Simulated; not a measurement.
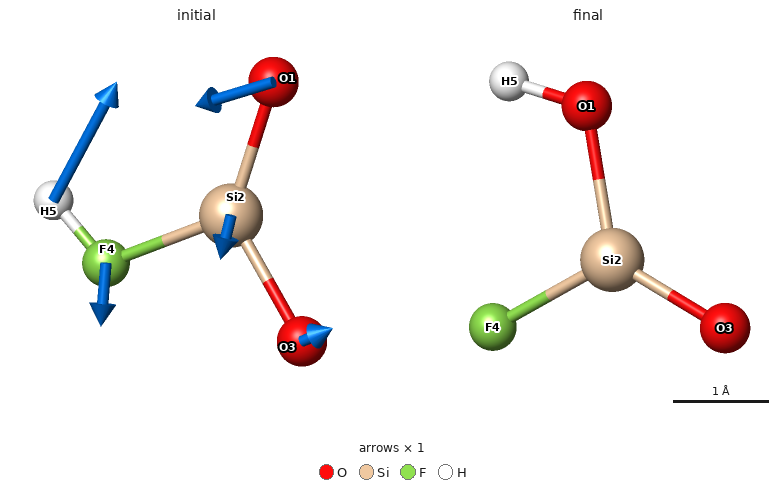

The structure of SiHO$_{2}$F before (left) and after (right) a relaxation, at one scale. The blue arrows give the displacements, at their true length.

The picture is a ball-and-stick view, seen at a tilt.

All numbers below come from RKS PBE-D4/def2-SVP. Set-up: force threshold 0.03 eV/Å; at most 250 steps.

> Describe what moved and what it gained.

The largest move after the best rigid fit is that of H5, 1.48 Å. By element the largest moves are H 1.48 Å, O 0.99 Å, F 0.68 Å, Si 0.49 Å. Among the contacts that change: O1–H5 2.967 → 0.975 Å, F4–H5 0.910 → 2.597 Å, O1–Si2 1.506 → 1.645 Å, Si2–O3 1.567 → 1.536 Å. New bonds form, among them: O1–H5 (2.97 → 0.98 Å). Bonds break, among them: F4–H5 (0.91 → 2.60 Å). Among the angles between lasting bonds that change: O1–Si2–F4 129.1° → 105.9°, O3–Si2–F4 104.2° → 126.4°. After 19 accepted moves (20 points after the start) the energy has fallen by 4.714 eV. The largest force component goes from 8.7 to 0.022 eV/Å. The line search rejected the trial step at point 11 of the run, counted from 0. The run took 22 s on 2 threads of Intel Xeon Platinum 8259CL @ 2.50GHz, on a shared host.
